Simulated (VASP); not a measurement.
## Geometry relaxation of GeB₂C₂ (part 1 of 5)

- system: GeB₂C₂ (P-6m2, 5 atoms in the cell)
- method: Kohn-Sham DFT of a periodic cell, PBE, VASP PAW PBE potentials, recommended, no spin polarisation (VASP 6.6.1)

The structure was built on a prototype by a generator; it need not be a known phase. The run did not end well.

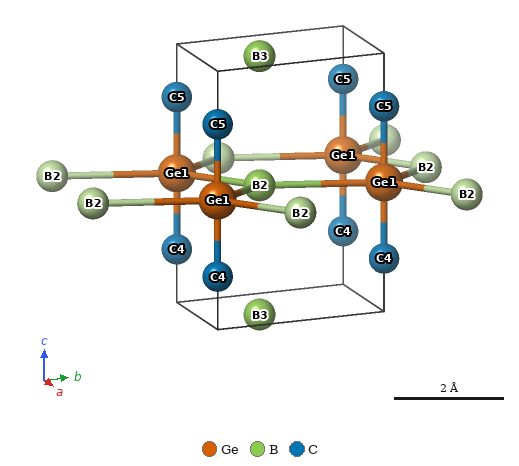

Figure 1. The input geometry (ball-and-stick view of the cell of the calculation, seen slightly off an axis; neighbours outside the cell are drawn fainter; atoms are numbered from 1 in the order of the input).

### INCAR
```
ALGO = Fast
EDIFF = 1E-4
EDIFFG = -0.08
ENCUT = 520
GGA = PE
IBRION = 2
ISIF = 3
ISMEAR = 0
LASPH = True
LCHARG = False
LREAL = False
LWAVE = False
NELM = 60
NSW = 24
PREC = Normal
SIGMA = 0.15
```

### KPOINTS
```
k-points
0
Gamma
  5 5 4
```

### POSCAR
```
GeB2C2
1.0
    4.0548269900      0.0000000000      0.0000000000
   -2.0274135000      3.5115831800      0.0000000000
    0.0000000000      0.0000000000      4.8107107200
Ge B C
1 2 2
Direct
    0.0000000000      0.0000000000      0.5000000000
    0.6666666700      0.3333333300      0.5000000000
    0.6666666700      0.3333333300      0.0000000000
    0.0000000000      0.0000000000      0.2054537800
    0.0000000000      0.0000000000      0.7945462200
```

Machine: 1 thread of Intel Xeon (Granite Rapids), 64 GiB of memory available, shared host.

Run as:
```bash
cat potpaw_PBE.64/Ge_d/POTCAR potpaw_PBE.64/B/POTCAR potpaw_PBE.64/C/POTCAR > POTCAR
mpirun -np 1 vasp_std > vasp.out
```

### OSZICAR
```
N       E                     dE             d eps       ncg     rms          rms(c)
DAV:   1     0.218366699043E+03    0.21837E+03   -0.13922E+04   570   0.283E+03
DAV:   2     0.136934238155E+02   -0.20467E+03   -0.19982E+03   590   0.620E+02
DAV:   3    -0.153371155166E+02   -0.29031E+02   -0.27819E+02   688   0.147E+02
DAV:   4    -0.169315414244E+02   -0.15944E+01   -0.15425E+01   682   0.355E+01
DAV:   5    -0.169741115317E+02   -0.42570E-01   -0.42346E-01   734   0.572E+00    0.126E+01
RMM:   6    -0.135172473671E+02    0.34569E+01   -0.14307E+01   686   0.205E+01    0.634E+00
RMM:   7    -0.128609314150E+02    0.65632E+00   -0.21249E+00   690   0.926E+00    0.327E+00
RMM:   8    -0.127765910473E+02    0.84340E-01   -0.78874E-01   736   0.542E+00    0.943E-01
RMM:   9    -0.127848920692E+02   -0.83010E-02   -0.21069E-01   782   0.244E+00    0.536E-01
RMM:  10    -0.127842371093E+02    0.65496E-03   -0.26256E-02   691   0.104E+00    0.176E-01
RMM:  11    -0.127852472723E+02   -0.10102E-02   -0.93243E-03   686   0.543E-01    0.761E-02
RMM:  12    -0.127854877471E+02   -0.24047E-03   -0.21865E-03   655   0.218E-01    0.551E-02
RMM:  13    -0.127855445285E+02   -0.56781E-04   -0.55574E-04   472   0.108E-01
   1 F= -.12785545E+02 E0= -.12768372E+02  d E =-.127855E+02
       N       E                     dE             d eps       ncg     rms          rms(c)
DAV:   1    -0.896467750357E+02   -0.76861E+02   -0.27012E+03   592   0.152E+03    0.534E+01
RMM:   2    -0.209840835213E+02    0.68663E+02   -0.38547E+02   801   0.164E+02    0.245E+01
RMM:   3    -0.993253834596E+01    0.11052E+02   -0.15535E+02   730   0.116E+02    0.135E+01
RMM:   4    -0.107457989368E+02   -0.81326E+00   -0.42597E+01   792   0.523E+01    0.603E+00
RMM:   5    -0.100505818943E+02    0.69522E+00   -0.41809E+00   734   0.263E+01    0.125E+00
RMM:   6    -0.991268825555E+01    0.13789E+00    0.12812E+00   793   0.172E+01    0.610E-01
RMM:   7    -0.981960869303E+01    0.93080E-01    0.12855E+00   824   0.121E+01    0.429E-01
RMM:   8    -0.986940103490E+01   -0.49792E-01   -0.33159E-01   836   0.921E+00    0.244E-01
RMM:   9    -0.100991697649E+02   -0.22977E+00   -0.19110E+00   847   0.793E+00    0.224E-01
RMM:  10    -0.102262151994E+02   -0.12705E+00   -0.83065E-01   787   0.707E+00    0.344E-01
RMM:  11    -0.102417126500E+02   -0.15497E-01   -0.12074E-01   746   0.631E+00    0.526E-01
RMM:  12    -0.102148529371E+02    0.26860E-01    0.21459E-01   691   0.567E+00    0.529E-01
RMM:  13    -0.102064637861E+02    0.83892E-02    0.10224E-01   694   0.532E+00    0.614E-01
RMM:  14    -0.102003631114E+02    0.61007E-02   -0.18762E-01   692   0.544E+00    0.366E-01
RMM:  15    -0.102015982346E+02   -0.12351E-02   -0.12462E-01   664   0.503E+00    0.264E-01
RMM:  16    -0.101764641090E+02    0.25134E-01    0.27339E-01   690   0.469E+00    0.309E-01
RMM:  17    -0.101748255665E+02    0.16385E-02    0.42943E-02   659   0.441E+00    0.388E-01
RMM:  18    -0.101616165249E+02    0.13209E-01    0.14764E-01   647   0.427E+00    0.436E-01
RMM:  19    -0.101555848541E+02    0.60317E-02    0.42140E-02   673   0.416E+00    0.453E-01
RMM:  20    -0.101464281285E+02    0.91567E-02    0.11267E-01   626   0.403E+00    0.507E-01
RMM:  21    -0.101464765928E+02   -0.48464E-04    0.40760E-02   625   0.389E+00    0.549E-01
RMM:  22    -0.101395801820E+02    0.68964E-02    0.57588E-02   515   0.383E+00    0.566E-01
RMM:  23    -0.101613217777E+02   -0.21742E-01   -0.15687E-01   722   0.386E+00    0.664E-01
RMM:  24    -0.101844224134E+02   -0.23101E-01   -0.35170E-01   691   0.374E+00    0.617E-01
RMM:  25    -0.102594932583E+02   -0.75071E-01   -0.50185E-01   754   0.377E+00    0.787E-01
RMM:  26    -0.102135742313E+02    0.45919E-01   -0.24830E-01   810   0.402E+00    0.488E-01
RMM:  27    -0.102087011100E+02    0.48731E-02   -0.19211E-01   802   0.367E+00    0.337E-01
RMM:  28    -0.101940750217E+02    0.14626E-01    0.13256E-01   667   0.328E+00    0.328E-01
RMM:  29    -0.101959723683E+02   -0.18973E-02    0.78580E-02   723   0.331E+00    0.426E-01
RMM:  30    -0.101875452243E+02    0.84271E-02    0.45550E-02   692   0.317E+00    0.368E-01
RMM:  31    -0.101869436003E+02    0.60162E-03    0.56976E-02   696   0.307E+00    0.421E-01
RMM:  32    -0.101834568229E+02    0.34868E-02   -0.12376E-01   793   0.331E+00    0.277E-01
RMM:  33    -0.101779968176E+02    0.54600E-02    0.60312E-02   697   0.298E+00    0.301E-01
RMM:  34    -0.101744327304E+02    0.35641E-02    0.43350E-02   643   0.289E+00    0.319E-01
RMM:  35    -0.101710565110E+02    0.33762E-02    0.31733E-02   545   0.278E+00    0.339E-01
RMM:  36    -0.101660990605E+02    0.49575E-02   -0.15826E-02   700   0.284E+00    0.304E-01
RMM:  37    -0.101666857422E+02   -0.58668E-03   -0.82205E-02   726   0.289E+00    0.262E-01
RMM:  38    -0.101634980061E+02    0.31877E-02   -0.81878E-04   709   0.279E+00    0.246E-01
RMM:  39    -0.101547856494E+02    0.87124E-02    0.94593E-02   669   0.269E+00    0.269E-01
RMM:  40    -0.101497233440E+02    0.50623E-02    0.45171E-02   519   0.259E+00    0.277E-01
RMM:  41    -0.101446367294E+02    0.50866E-02    0.42160E-02   506   0.255E+00    0.282E-01
RMM:  42    -0.101377233523E+02    0.69134E-02    0.69136E-02   663   0.254E+00    0.288E-01
RMM:  43    -0.101340236060E+02    0.36997E-02    0.41742E-02   616   0.249E+00    0.296E-01
RMM:  44    -0.101317454251E+02    0.22782E-02    0.39864E-02   670   0.248E+00    0.293E-01
RMM:  45    -0.101280159558E+02    0.37295E-02    0.47897E-02   620   0.242E+00    0.307E-01
RMM:  46    -0.101238935988E+02    0.41224E-02    0.16692E-02   679   0.248E+00    0.294E-01
RMM:  47    -0.101222834035E+02    0.16102E-02    0.15779E-03   679   0.247E+00    0.316E-01
RMM:  48    -0.103206231591E+02   -0.19834E+00   -0.99094E-03   579   0.238E+00    0.367E-01
RMM:  49    -0.101130600050E+02    0.20756E+00    0.28343E+00   560   0.296E+00    0.341E-01
RMM:  50    -0.101070171761E+02    0.60428E-02    0.10617E-01   591   0.231E+00    0.349E-01
RMM:  51    -0.100996561109E+02    0.73611E-02    0.74443E-02   546   0.225E+00    0.354E-01
RMM:  52    -0.100958589773E+02    0.37971E-02    0.47248E-02   642   0.224E+00    0.383E-01
RMM:  53    -0.100926739782E+02    0.31850E-02    0.45210E-02   647   0.220E+00    0.425E-01
RMM:  54    -0.100854904796E+02    0.71835E-02    0.56707E-02   506   0.216E+00    0.419E-01
RMM:  55    -0.100809756454E+02    0.45148E-02    0.40522E-02   500   0.213E+00    0.427E-01
RMM:  56    -0.100753864186E+02    0.55892E-02    0.48060E-02   564   0.211E+00    0.436E-01
RMM:  57    -0.100724541941E+02    0.29322E-02    0.35476E-02   573   0.210E+00    0.467E-01
RMM:  58    -0.100669056801E+02    0.55485E-02    0.55599E-02   595   0.209E+00    0.446E-01
RMM:  59    -0.100683379955E+02   -0.14323E-02    0.15828E-02   648   0.208E+00    0.454E-01
RMM:  60    -0.100628035149E+02    0.55345E-02    0.54632E-02   567   0.203E+00
   2 F= -.10062804E+02 E0= -.10055777E+02  d E =0.272274E+01
       N       E                     dE             d eps       ncg     rms          rms(c)
DAV:   1    -0.312402596764E+02   -0.21172E+02   -0.35056E+02   620   0.851E+01    0.159E+01
RMM:   2    -0.208491446667E+02    0.10391E+02   -0.37167E+01   652   0.395E+01    0.523E+00
RMM:   3    -0.214009454748E+02   -0.55180E+00   -0.14834E+01   721   0.191E+01    0.310E+00
RMM:   4    -0.219454112789E+02   -0.54447E+00   -0.51648E+00   812   0.912E+00    0.223E+00
RMM:   5    -0.221700917661E+02   -0.22468E+00   -0.21375E+00   778   0.413E+00    0.682E-01
RMM:   6    -0.222620527423E+02   -0.91961E-01   -0.97509E-01   757   0.230E+00    0.353E-01
RMM:   7    -0.223079993408E+02   -0.45947E-01   -0.48940E-01   665   0.136E+00    0.160E-01
RMM:   8    -0.223288998230E+02   -0.20900E-01   -0.20891E-01   687   0.803E-01    0.111E-01
RMM:   9    -0.223369577520E+02   -0.80579E-02   -0.76281E-02   637   0.501E-01    0.935E-02
RMM:  10    -0.223433603561E+02   -0.64026E-02   -0.62692E-02   586   0.416E-01    0.668E-02
RMM:  11    -0.223478418961E+02   -0.44815E-02   -0.43343E-02   598   0.356E-01    0.457E-02
RMM:  12    -0.223515581539E+02   -0.37163E-02   -0.36845E-02   497   0.244E-01    0.300E-02
RMM:  13    -0.223544453050E+02   -0.28872E-02   -0.28472E-02   439   0.191E-01    0.169E-02
RMM:  14    -0.223569660979E+02   -0.25208E-02   -0.24942E-02   426   0.167E-01    0.184E-02
RMM:  15    -0.223591160253E+02   -0.21499E-02   -0.21070E-02   452   0.153E-01    0.241E-02
RMM:  16    -0.223610344103E+02   -0.19184E-02   -0.19360E-02   391   0.136E-01    0.887E-03
RMM:  17    -0.223627191109E+02   -0.16847E-02   -0.16799E-02   378   0.136E-01    0.691E-03
RMM:  18    -0.223643315987E+02   -0.16125E-02   -0.16109E-02   311   0.123E-01    0.814E-03
RMM:  19    -0.223657276853E+02   -0.13961E-02   -0.13951E-02   322   0.141E-01    0.121E-02
RMM:  20    -0.223670626941E+02   -0.13350E-02   -0.13448E-02   348   0.145E-01    0.972E-03
RMM:  21    -0.223682155245E+02   -0.11528E-02   -0.11602E-02   317   0.136E-01    0.910E-03
RMM:  22    -0.223693015255E+02   -0.10860E-02   -0.10977E-02   321   0.136E-01    0.882E-03
RMM:  23    -0.223702174723E+02   -0.91595E-03   -0.92539E-03   302   0.131E-01    0.108E-02
RMM:  24    -0.223710526191E+02   -0.83515E-03   -0.85028E-03   299   0.147E-01    0.129E-02
RMM:  25    -0.223717410722E+02   -0.68845E-03   -0.70207E-03   311   0.147E-01    0.149E-02
RMM:  26    -0.223723400279E+02   -0.59896E-03   -0.60893E-03   310   0.138E-01    0.172E-02
RMM:  27    -0.223728150839E+02   -0.47506E-03   -0.48974E-03   290   0.137E-01    0.192E-02
RMM:  28    -0.223732122692E+02   -0.39719E-03   -0.41218E-03   304   0.137E-01    0.213E-02
RMM:  29    -0.223735143806E+02   -0.30211E-03   -0.31541E-03   298   0.128E-01    0.231E-02
RMM:  30    -0.223737457879E+02   -0.23141E-03   -0.24259E-03   277   0.112E-01    0.252E-02
RMM:  31    -0.223739196899E+02   -0.17390E-03   -0.18578E-03   287   0.133E-01    0.268E-02
RMM:  32    -0.223740471589E+02   -0.12747E-03   -0.13920E-03   281   0.127E-01    0.285E-02
RMM:  33    -0.223741480389E+02   -0.10088E-03   -0.11144E-03   305   0.127E-01    0.297E-02
RMM:  34    -0.223742121921E+02   -0.64153E-04   -0.72174E-04   261   0.101E-01
   3 F= -.22374212E+02 E0= -.22354043E+02  d E =-.958867E+01
       N       E                     dE             d eps       ncg     rms          rms(c)
DAV:   1    -0.230966302570E+02   -0.72248E+00   -0.91033E+01   554   0.699E+01    0.502E+00
RMM:   2    -0.224482997631E+02    0.64833E+00   -0.40902E+00   654   0.147E+01    0.272E+00
RMM:   3    -0.224680322233E+02   -0.19732E-01   -0.12776E+00   753   0.669E+00    0.200E+00
RMM:   4    -0.224553069298E+02    0.12725E-01   -0.21014E-01   766   0.266E+00    0.117E+00
RMM:   5    -0.224549931146E+02    0.31382E-03   -0.84545E-02   701   0.161E+00    0.289E-01
RMM:   6    -0.224553315798E+02   -0.33847E-03   -0.53769E-02   707   0.877E-01    0.174E-01
RMM:   7    -0.224573288127E+02   -0.19972E-02   -0.20007E-02   701   0.516E-01    0.144E-01
RMM:   8    -0.224579400371E+02   -0.61122E-03   -0.10933E-02   575   0.279E-01    0.384E-02
RMM:   9    -0.224588039611E+02   -0.86392E-03   -0.71013E-03   551   0.184E-01    0.161E-02
RMM:  10    -0.224595282848E+02   -0.72432E-03   -0.59787E-03   440   0.129E-01    0.193E-02
RMM:  11    -0.224600286809E+02   -0.50040E-03   -0.40664E-03   390   0.100E-01    0.701E-03
RMM:  12    -0.224604701500E+02   -0.44147E-03   -0.37363E-03   371   0.941E-02    0.876E-03
RMM:  13    -0.224608133758E+02   -0.34323E-03   -0.28356E-03   315   0.804E-02    0.101E-02
RMM:  14    -0.224610980628E+02   -0.28469E-03   -0.23673E-03   269   0.840E-02    0.129E-02
RMM:  15    -0.224613237638E+02   -0.22570E-03   -0.19668E-03   351   0.112E-01    0.992E-03
RMM:  16    -0.224615117927E+02   -0.18803E-03   -0.16024E-03   300   0.997E-02    0.132E-02
RMM:  17    -0.224616598949E+02   -0.14810E-03   -0.12894E-03   292   0.106E-01    0.145E-02
RMM:  18    -0.224617771493E+02   -0.11725E-03   -0.10226E-03   285   0.114E-01    0.161E-02
RMM:  19    -0.224618733641E+02   -0.96215E-04   -0.85520E-04   299   0.126E-01
   4 F= -.22461873E+02 E0= -.22442819E+02  d E =-.967633E+01
       N       E                     dE             d eps       ncg     rms          rms(c)
DAV:   1    -0.232754084561E+02   -0.81363E+00   -0.22683E+01   600   0.319E+01    0.247E+00
RMM:   2    -0.231824938929E+02    0.92915E-01   -0.10199E+00   664   0.691E+00    0.129E+00
RMM:   3    -0.231748515024E+02    0.76424E-02   -0.24721E-01   728   0.286E+00    0.746E-01
RMM:   4    -0.231756002217E+02   -0.74872E-03   -0.68593E-02   776   0.143E+00    0.332E-01
RMM:   5    -0.231763477365E+02   -0.74751E-03   -0.22646E-02   716   0.739E-01    0.920E-02
RMM:   6    -0.231769774604E+02   -0.62972E-03   -0.92473E-03   656   0.329E-01    0.556E-02
RMM:   7    -0.231774017264E+02   -0.42427E-03   -0.38937E-03   564   0.181E-01    0.322E-02
RMM:   8    -0.231776282811E+02   -0.22655E-03   -0.21105E-03   435   0.990E-02    0.112E-02
RMM:   9    -0.231791380308E+02   -0.15097E-02   -0.19231E-03   370   0.643E-02    0.345E-02
RMM:  10    -0.231803206778E+02   -0.11826E-02   -0.85848E-03   350   0.631E-02    0.483E-02
RMM:  11    -0.231807390334E+02   -0.41836E-03   -0.42179E-03   334   0.684E-02    0.493E-02
RMM:  12    -0.231809077583E+02   -0.16872E-03   -0.20745E-03   329   0.902E-02    0.466E-02
RMM:  13    -0.231810062624E+02   -0.98504E-04   -0.14008E-03   363   0.103E-01    0.429E-02
RMM:  14    -0.231810858590E+02   -0.79597E-04   -0.93904E-04   341   0.935E-02
   5 F= -.23181086E+02 E0= -.23165010E+02  d E =-.103955E+02
       N       E                     dE             d eps       ncg     rms          rms(c)
DAV:   1    -0.231852830978E+02   -0.42768E-02   -0.48366E+00   596   0.158E+01    0.137E+00
RMM:   2    -0.231555442615E+02    0.29739E-01   -0.22832E-01   647   0.319E+00    0.742E-01
RMM:   3    -0.231495734864E+02    0.59708E-02   -0.40858E-02   708   0.125E+00    0.475E-01
RMM:   4    -0.231495659443E+02    0.75421E-05   -0.21912E-02   735   0.713E-01    0.180E-01
RMM:   5    -0.231497712515E+02   -0.20531E-03   -0.55534E-03   652   0.358E-01    0.499E-02
RMM:   6    -0.231499557273E+02   -0.18448E-03   -0.22816E-03   574   0.166E-01    0.346E-02
RMM:   7    -0.231500827398E+02   -0.12701E-03   -0.13391E-03   390   0.867E-02    0.175E-02
RMM:   8    -0.231501505279E+02   -0.67788E-04   -0.69731E-04   366   0.652E-02
   6 F= -.23150151E+02 E0= -.23133743E+02  d E =-.103646E+02
       N       E                     dE             d eps       ncg     rms          rms(c)
DAV:   1    -0.415512483981E+02   -0.18401E+02   -0.33644E+02   590   0.192E+02    0.253E+01
RMM:   2    -0.289145799347E+02    0.12637E+02   -0.32712E+01   641   0.756E+01    0.106E+01
RMM:   3    -0.265959659198E+02    0.23186E+01   -0.60416E+00   638   0.184E+01    0.484E+00
RMM:   4    -0.262006262725E+02    0.39534E+00   -0.11488E+00   676   0.935E+00    0.288E+00
RMM:   5    -0.261668836009E+02    0.33743E-01   -0.29018E-01   700   0.527E+00    0.132E+00
RMM:   6    -0.261750414538E+02   -0.81579E-02   -0.87332E-02   769   0.230E+00    0.437E-01
RMM:   7    -0.261718354137E+02    0.32060E-02   -0.15166E-02   734   0.911E-01    0.811E-02
RMM:   8    -0.261720879850E+02   -0.25257E-03   -0.51861E-03   708   0.425E-01    0.595E-02
RMM:   9    -0.261720751346E+02    0.12850E-04   -0.66830E-04   579   0.166E-01
   7 F= -.26172075E+02 E0= -.26161375E+02  d E =-.302192E+01
       N       E                     dE             d eps       ncg     rms          rms(c)
DAV:   1    -0.338030702503E+02   -0.76310E+01   -0.14294E+02   666   0.149E+02    0.166E+01
RMM:   2    -0.285898127333E+02    0.52133E+01   -0.11088E+01   637   0.444E+01    0.749E+00
RMM:   3    -0.273991233577E+02    0.11907E+01   -0.30101E+00   653   0.161E+01    0.275E+00
RMM:   4    -0.272776066077E+02    0.12152E+00   -0.56308E-01   690   0.648E+00    0.212E+00
RMM:   5    -0.272276481641E+02    0.49958E-01   -0.16431E-01   690   0.364E+00    0.996E-01
RMM:   6    -0.272293494008E+02   -0.17012E-02   -0.40758E-02   717   0.157E+00    0.739E-01
RMM:   7    -0.272267304895E+02    0.26189E-02   -0.11005E-02   693   0.110E+00    0.988E-02
RMM:   8    -0.272267081141E+02    0.22375E-04   -0.30921E-03   695   0.397E-01    0.316E-02
RMM:   9    -0.272267327845E+02   -0.24670E-04   -0.54177E-04   516   0.180E-01
   8 F= -.27226733E+02 E0= -.27215542E+02  d E =-.407658E+01
       N       E                     dE             d eps       ncg     rms          rms(c)
DAV:   1    -0.279140029068E+02   -0.68729E+00   -0.12947E+01   694   0.547E+01    0.460E+00
RMM:   2    -0.274819354343E+02    0.43207E+00   -0.72972E-01   633   0.111E+01    0.227E+00
RMM:   3    -0.273654693687E+02    0.11647E+00   -0.29592E-01   648   0.625E+00    0.780E-01
RMM:   4    -0.273508602177E+02    0.14609E-01   -0.57955E-02   682   0.184E+00    0.510E-01
RMM:   5    -0.273472602840E+02    0.35999E-02   -0.13942E-02   665   0.149E+00    0.298E-01
RMM:   6    -0.273471976541E+02    0.62630E-04   -0.38370E-03   710   0.528E-01    0.166E-01
RMM:   7    -0.273470815057E+02    0.11615E-03   -0.13540E-03   645   0.456E-01    0.210E-02
RMM:   8    -0.273471166947E+02   -0.35189E-04   -0.39456E-04   408   0.155E-01
   9 F= -.27347117E+02 E0= -.27335517E+02  d E =-.419697E+01
       N       E                     dE             d eps       ncg     rms          rms(c)
DAV:   1    -0.424457261627E+02   -0.15099E+02   -0.26374E+02   664   0.230E+02    0.284E+01
RMM:   2    -0.284339788431E+02    0.14012E+02   -0.39587E+01   642   0.102E+02    0.114E+01
RMM:   3    -0.257242662726E+02    0.27097E+01   -0.36541E+00   641   0.231E+01    0.536E+00
RMM:   4    -0.251762979353E+02    0.54797E+00   -0.10224E+00   664   0.103E+01    0.309E+00
RMM:   5    -0.251080810839E+02    0.68217E-01   -0.35277E-01   672   0.591E+00    0.179E+00
RMM:   6    -0.251085277541E+02   -0.44667E-03   -0.75800E-02   701   0.253E+00    0.315E-01
RMM:   7    -0.251097896264E+02   -0.12619E-02   -0.15635E-02   702   0.133E+00    0.538E-02
```

The PBE cell relaxation behind this (5 atoms in its input) lasted 1.7 min of wall time on one MPI rank of Intel Xeon 6975P-C (Granite Rapids). The machine was shared with other jobs.
